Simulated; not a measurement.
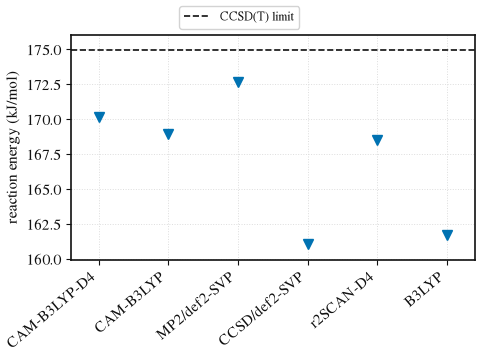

Electronic reaction energy of CH₇NSiZn (C[SiH2][NH][ZnH]) + CH₆OSi (C[SiH2]O) → CH₈OSi₂ (C[SiH2][SiH2]O) + CH₅NZn (C[NH][ZnH]) (SMILES in brackets) at several levels (functionals in def2-TZVPP unless a basis is named), isolated molecules at PBE0-D4 triple-zeta geometries, minima by their frequencies, no zero-point or thermal terms. The line is frozen-core CCSD(T) at the basis limit (MP2 extrapolated from triple and quadruple zeta, plus CCSD(T) less MP2 in a smaller set). Choice of cores on heavy atoms: Zn/Cu 3s3p. No dispersion term is added to CAM-B3LYP and B3LYP. The distance of MP2/def2-SVP and CCSD/def2-SVP to the limit includes basis error.

Question: What do zero-point energy and temperature add?

Answer: Zero-point change 2.9 kJ/mol; at 298.15 K and 1 bar the CCSD(T) limit plus thermal terms gives an enthalpy of reaction of 178.8 and a free energy of 175.5 kJ/mol (harmonic PBE0-D4 modes, ideal gas).

Question: What range do the values span, the line included?

Answer: From 161.1 kJ/mol (CCSD/def2-SVP) to 174.9 kJ/mol (CCSD(T) limit).

Known limits of this run: no scalar relativity up to krypton; one conformer of each flexible molecule.
